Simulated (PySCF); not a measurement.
# C₄H₇N: a tour of settings

Which settings matter for C₄H₇N (`C=NC1CC1`), and how do bad ones show?

The runs use PySCF 2.14.0, with density-fitted response routines of our own; the level of theory stands in each step. All values are computed, except where a source is named. Atoms are numbered from 0 throughout.

## 1. The starting structure

12 atoms, charge 0, multiplicity 1; geometry from: GFN2-xTB.

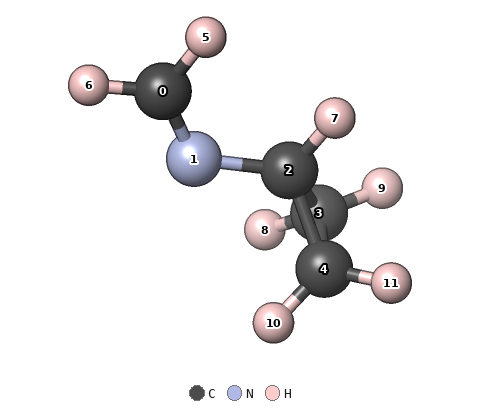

As it starts; carbon dark grey, nitrogen light blue, hydrogen pink, atoms numbered.

## 2. Indirect couplings: OLYP/Sadlej pVTZ

What the job is given:

```
{"job": {"kind": "j", "xc": "OLYP", "basis": "Sadlej pVTZ", "scf": {"aux": "def2-universal-jkfit"}}, "charge": 0, "multiplicity": 1}
C      2.040821    -0.674884     0.525229
N      0.818223    -0.791737     0.272881
C      0.024345     0.333333     0.023113
C     -1.408962     0.261301     0.488631
C     -1.101719     0.153629    -0.964717
H      2.575974     0.280657     0.571586
H      2.614661    -1.569733     0.711267
H      0.520128     1.307524     0.056763
H     -1.704256    -0.635648     1.009151
H     -1.857038     1.167850     0.865255
H     -1.188330    -0.816790    -1.426745
H     -1.332649     0.983812    -1.614313
```

Level: OLYP/Sadlej pVTZ indirect spin-spin coupling, non-relativistic, gas phase.

Run with:

```sh
$ OMP_NUM_THREADS=1 python probes_run.py task.json out
```

One launch serves the whole session: the jobs run in the order shown.

Output:

```text
final grid: 93432 points
cycle   1  E = -211.2335591095  dE =  5.542e-01  |g| = 4.387e-01  |ddm| = 3.684e+01
cycle   2  E = -211.0799810062  dE =  1.536e-01  |g| = 8.696e-01  |ddm| = 5.727e+00
cycle   3  E = -211.2798656757  dE = -1.999e-01  |g| = 2.258e-01  |ddm| = 3.632e+00
cycle   4  E = -211.2919999765  dE = -1.213e-02  |g| = 4.361e-02  |ddm| = 6.959e-01
cycle   5  E = -211.2923978436  dE = -3.979e-04  |g| = 1.257e-02  |ddm| = 2.662e-01
cycle   6  E = -211.2924322240  dE = -3.438e-05  |g| = 5.312e-03  |ddm| = 1.762e-01
cycle   7  E = -211.2924401210  dE = -7.897e-06  |g| = 4.722e-04  |ddm| = 3.138e-02
cycle   8  E = -211.2924401832  dE = -6.223e-08  |g| = 1.416e-04  |ddm| = 3.577e-03
cycle   9  E = -211.2924401883  dE = -5.095e-09  |g| = 5.401e-05  |ddm| = 8.973e-04
cycle  10  E = -211.2924401891  dE = -7.232e-10  |g| = 1.259e-05  |ddm| = 3.126e-04
converged SCF energy = -211.2924401891

Indirect spin-spin couplings (Hz)
  i      j    bonds     total        FC       PSO       DSO        SD
  0 C    1 N    1     -3.402    -8.855     6.920    -0.057    -1.409
  0 C    2 C    2     -2.419    -2.105    -0.249    -0.066         -
  0 C    3 C    3      3.848     3.968    -0.020    -0.099         -
  0 C    4 C    3      3.875     3.994    -0.020    -0.099         -
  0 C    5 H    1    140.328   139.956    -0.406     0.778         -
  0 C    6 H    1    167.854   167.379    -0.246     0.721         -
  0 C    7 H    3      8.202     8.600    -0.363    -0.035         -
  0 C    8 H    4     -0.422    -0.298     0.186    -0.310         -
  0 C   10 H    4     -0.421    -0.296     0.186    -0.311         -
  1 N    2 C    1      2.996     1.514     1.764    -0.108    -0.174
  1 N    3 C    2     -2.644    -2.770     0.229     0.000    -0.104
  1 N    4 C    2     -2.694    -2.820     0.229     0.000    -0.104
  1 N    5 H    2      4.474     2.890     1.339     0.262    -0.017
  1 N    6 H    2     -9.563   -10.992     1.304     0.214    -0.089
  1 N    7 H    2      1.278     0.855     0.280     0.126     0.016
  1 N    8 H    3     -2.803    -2.881     0.141    -0.065     0.003
  1 N    9 H    3     -1.221    -1.382     0.006     0.171    -0.017
  1 N   10 H    3     -2.820    -2.899     0.143    -0.066     0.002
  1 N   11 H    3     -1.235    -1.396     0.007     0.171    -0.017
  2 C    3 C    1     11.639    12.086    -0.670     0.223         -
  2 C    4 C    1     11.665    12.113    -0.671     0.223         -
  2 C    5 H    3     14.268    14.475    -0.252     0.045         -
  2 C    6 H    3     20.741    21.052     0.265    -0.576         -
  2 C    7 H    1    148.225   147.025     0.013     1.187         -
  2 C    8 H    2     -3.757    -3.772     0.246    -0.231         -
  2 C    9 H    2     -1.594    -1.602     0.241    -0.233         -
  2 C   10 H    2     -3.763    -3.778     0.245    -0.230         -
  2 C   11 H    2     -1.610    -1.617     0.240    -0.233         -
  3 C    4 C    1     10.538    11.223    -0.865     0.180         -
  3 C    5 H    4     -1.083    -0.966     0.156    -0.274         -
  3 C    6 H    4     -1.424    -1.308     0.228    -0.344         -
  3 C    7 H    2      0.842     0.911     0.219    -0.288         -
  3 C    8 H    1    147.562   146.362     0.335     0.866         -
  3 C    9 H    1    145.225   143.915     0.473     0.837         -
  3 C   10 H    2     -2.497    -2.405     0.257    -0.349         -
  3 C   11 H    2     -2.792    -2.707     0.297    -0.382         -
  4 C    5 H    4     -1.075    -0.957     0.157    -0.275         -
  4 C    6 H    4     -1.416    -1.300     0.228    -0.344         -
  4 C    7 H    2      0.856     0.926     0.220    -0.289         -
  4 C    8 H    2     -2.498    -2.406     0.257    -0.350         -
  4 C    9 H    2     -2.803    -2.718     0.296    -0.381         -
  4 C   10 H    1    147.526   146.326     0.335     0.866         -
  4 C   11 H    1    145.325   144.016     0.472     0.837         -
  5 H    6 H    2     13.234    14.072     2.538    -3.376         -
  5 H    7 H    4      0.697     0.258    -1.154     1.592         -
  5 H    8 H    5     -0.202     0.147     0.863    -1.212         -
  5 H    9 H    5     -0.529    -0.297     0.590    -0.823         -
  5 H   10 H    5     -0.203     0.147     0.866    -1.216         -
  5 H   11 H    5     -0.529    -0.295     0.593    -0.826         -
  6 H    7 H    4     -1.341    -0.653     1.262    -1.950         -
  6 H    9 H    5     -0.689    -0.298     0.974    -1.365         -
  6 H   11 H    5     -0.690    -0.299     0.973    -1.364         -
  7 H    8 H    3      1.565     2.358     1.930    -2.723         -
  7 H    9 H    3      5.809     5.805     0.216    -0.211         -
  7 H   10 H    3      1.571     2.365     1.932    -2.726         -
  7 H   11 H    3      5.775     5.772     0.218    -0.214         -
  8 H    9 H    2     -5.259    -4.598     2.367    -3.027         -
  8 H   10 H    3      7.755     7.771     0.310    -0.326         -
  8 H   11 H    3      4.177     4.994     2.057    -2.874         -
  9 H   10 H    3      4.212     5.029     2.057    -2.874         -
  9 H   11 H    3      6.818     6.901     0.468    -0.551         -
 10 H   11 H    2     -5.234    -4.572     2.368    -3.030         -
```

Run time: 23 s. Hardware: 1 thread of Intel Xeon Platinum 8375C at 2.90GHz, shared host; peak memory 0.48 GiB.

This basis has no tight s functions, so the Fermi-contact terms are rough.

Couplings of 1 Hz or more over one to four bonds, nine at most for each number, with means over like pairs (isotopes 13C, 1H, 15N):

| pair | bonds | J (Hz) | Fermi contact (Hz) | dihedral (°) |
| --- | --- | --- | --- | --- |
| C0–H6 | 1 | 167.9 | 167.4 | – |
| C2–H7 | 1 | 148.2 | 147.0 | – |
| C3–H8 | 1 | 147.5 | 146.3 | – |
| C3–H9 | 1 | 145.3 | 144.0 | – |
| C0–H5 | 1 | 140.3 | 140.0 | – |
| C2–C3 | 1 | 11.7 | 12.1 | – |
| C3–C4 | 1 | 10.5 | 11.2 | – |
| C0–N1 | 1 | -3.4 | -8.9 | – |
| N1–C2 | 1 | 3.0 | 1.5 | – |
| H5–H6 | 2 | 13.2 | 14.1 | – |
| N1–H6 | 2 | -9.6 | -11.0 | – |
| H8–H9 | 2 | -5.2 | -4.6 | – |
| N1–H5 | 2 | 4.5 | 2.9 | – |
| C2–H8 | 2 | -3.8 | -3.8 | – |
| C3–H11 | 2 | -2.8 | -2.7 | – |
| N1–C3 | 2 | -2.7 | -2.8 | – |
| C3–H10 | 2 | -2.5 | -2.4 | – |
| C0–C2 | 2 | -2.4 | -2.1 | – |
| C2–H6 | 3 | 20.7 | 21.1 | -180 |
| C2–H5 | 3 | 14.3 | 14.5 | 0 |
| C0–H7 | 3 | 8.2 | 8.6 | 0 |
| H8–H10 | 3 | 7.8 | 7.8 | 0 |
| H9–H11 | 3 | 6.8 | 6.9 | 0 |
| H7–H9 | 3 | 5.8 | 5.8 | -2 |
| H8–H11 | 3 | 4.2 | 5.0 | 147 |
| C0–C3 | 3 | 3.9 | 4.0 | -146 |
| N1–H8 | 3 | -2.8 | -2.9 | 2 |
| C3–H6 | 4 | -1.4 | -1.3 | – |
| H6–H7 | 4 | -1.3 | -0.7 | – |
| C3–H5 | 4 | -1.1 | -1.0 | – |

The spin-dipole term was solved for some atoms only; pairs without it lack that part.

Quadrupole couplings from the field gradients of the same density:

| atom | isotope | eQq/h (MHz) | η |
| --- | --- | --- | --- |
| N1 | 14N | -4.784 | 0.37 |

## 3. Nuclear shieldings: wB97X/pcSseg-1

Same as in step 2 but for these lines:

```diff
@@ -1,2 +1,2 @@
-{"job": {"kind": "j", "xc": "OLYP", "basis": "Sadlej pVTZ", "scf": {"aux": "def2-universal-jkfit"}}, "charge": 0, "multiplicity": 1}
+{"job": {"kind": "nmr", "xc": "wB97X", "basis": "pcSseg-1", "pop": true}, "charge": 0, "multiplicity": 1}
 C      2.040821    -0.674884     0.525229
```

Level: GIAO wB97X/pcSseg-1 NMR shielding, non-relativistic, gas phase.

Output:

```text
coarse grid: 9752 points
cycle   1  E = -211.1866047177  dE =  9.803e-01  |g| = 3.137e-01  |ddm| = 2.946e+00
cycle   2  E = -211.1981789362  dE = -1.157e-02  |g| = 2.941e-01  |ddm| = 4.650e-01
cycle   3  E = -211.2150210810  dE = -1.684e-02  |g| = 4.515e-02  |ddm| = 2.157e-01
cycle   4  E = -211.2155369530  dE = -5.159e-04  |g| = 1.884e-02  |ddm| = 4.938e-02
cycle   5  E = -211.2156236186  dE = -8.667e-05  |g| = 4.141e-03  |ddm| = 2.155e-02
cycle   6  E = -211.2156299353  dE = -6.317e-06  |g| = 9.463e-04  |ddm| = 6.503e-03
final grid: 93432 points
cycle   7  E = -211.2485021234  dE = -1.118e-04  |g| = 3.631e-03  |ddm| = 3.253e-02
cycle   8  E = -211.2485039286  dE = -1.805e-06  |g| = 2.971e-03  |ddm| = 7.348e-03
cycle   9  E = -211.2485056491  dE = -1.720e-06  |g| = 7.741e-04  |ddm| = 2.182e-03
cycle  10  E = -211.2485057915  dE = -1.424e-07  |g| = 1.700e-04  |ddm| = 1.082e-03
cycle  11  E = -211.2485058000  dE = -8.502e-09  |g| = 4.794e-05  |ddm| = 2.359e-04
cycle  12  E = -211.2485058010  dE = -9.622e-10  |g| = 1.496e-05  |ddm| = 1.140e-04
converged SCF energy = -211.2485058010

GIAO shielding tensors (ppm)
atom      isotropic    diamagn.    paramagn.     s11        s22        s33       span
  0 C       36.828     253.501    -216.674    -70.358     55.555    125.286    195.644
  1 N     -145.052     327.214    -472.265   -504.040   -174.237    243.122    747.162
  2 C      146.555     248.238    -101.684    107.577    116.694    215.392    107.815
  3 C      177.492     251.701     -74.209    147.446    178.512    206.517     59.071
  4 C      177.470     251.406     -73.937    147.384    178.451    206.575     59.191
  5 H       24.047      30.843      -6.796     20.595     24.264     27.282      6.687
  6 H       24.823      29.495      -4.672     23.275     23.702     27.493      4.217
  7 H       29.208      32.392      -3.184     24.610     27.401     35.613     11.003
  8 H       30.777      30.749       0.027     25.143     27.546     39.641     14.498
  9 H       30.913      30.699       0.214     25.667     26.931     40.141     14.474
 10 H       30.775      30.743       0.031     25.134     27.544     39.645     14.511
 11 H       30.907      30.698       0.209     25.662     26.930     40.129     14.467
```

It took 11 s on 1 thread of Intel Xeon Platinum 8375C at 2.90GHz, shared host; peak memory 0.56 GiB.

The references, computed at this level on geometries of the same kind, shield at (ppm): 1H TMS 31.81, 13C TMS 189.6, 15N NH3 268.6. Their shielding less the atom's gives the shift. The references are single molecules in the gas phase, so shifts against H2O, NH3, PH3, H3PO4 or CFCl3 are not on the usual liquid scales and can be off by tens of ppm. Atoms listed in one row are averaged.

```csv
atoms,environment,σ (ppm),δ (ppm)
C0,C=N carbon,36.8,152.8
C2,three-membered-ring carbon,146.6,43.1
"C3, C4",three-membered-ring carbon,177.5,12.1
H5,hydrogen on a C=N carbon,24.05,7.76
H6,hydrogen on a C=N carbon,24.82,6.99
H7,hydrogen on a three-membered-ring carbon,29.21,2.60
"H8, H10",hydrogen on a three-membered-ring carbon,30.78,1.03
"H9, H11",hydrogen on a three-membered-ring carbon,30.91,0.90
N1,imine nitrogen,-145.1,413.6
```

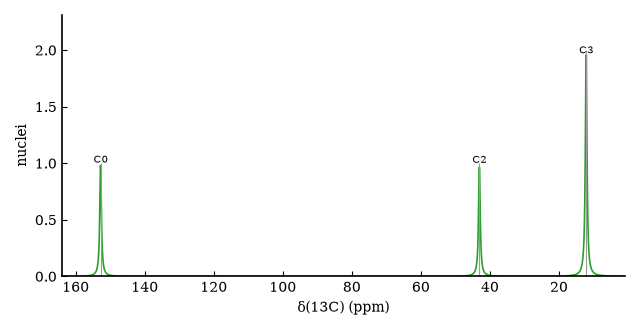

13C lines at the computed shifts, without couplings. Lines are broadened to a width of 0.56 ppm (Lorentzian).

The run also stored atomic charges by several schemes (e):

```csv
atoms,Mulliken,IAO,Hirshfeld,ESP fit
C0,-0.01,-0.13,0.00,0.05
N1,-0.32,-0.25,-0.14,-0.47
C2,-0.09,-0.03,0.00,0.31
"C3, C4",-0.16,-0.28,-0.09,-0.31
```

IAO charges:

```
atom  value (e)
  C0      -0.13
  N1      -0.25
  C2      -0.03
  C3      -0.28
  C4      -0.28
  H5       0.10
  H6       0.15
  H7       0.11
  H8       0.16
  H9       0.15
 H10       0.16
 H11       0.15
```

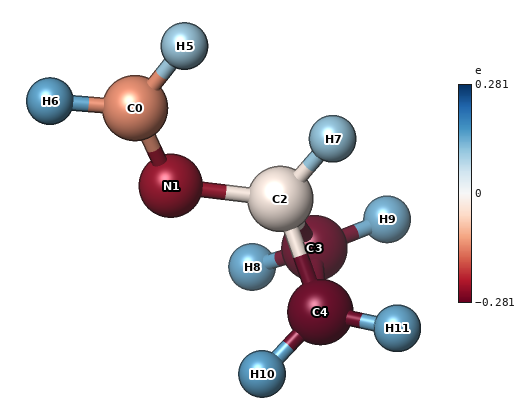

IAO charges, as colours on the atoms.

Mayer bond orders: C0–N1 1.97, N1–C2 1.03, C2–C3 0.94, C3–C4 0.99, C4–C2 0.94.

Ring of atoms C2, C3, C4: NICS(0) -41.0, NICS(1) -7.3, NICS(1)zz -22.4 ppm (means of both faces; NICS(1) differs between them: -5.8 and -8.8). The ring holds saturated atoms, so no π current runs round it: these values come from its σ bonds, any local π bonds and neighbouring rings, and say nothing of aromaticity.

In rings of three or four atoms NICS is ruled by the nearby σ bonds, so it says little on aromaticity.

(Continued in part 2 of 2.)
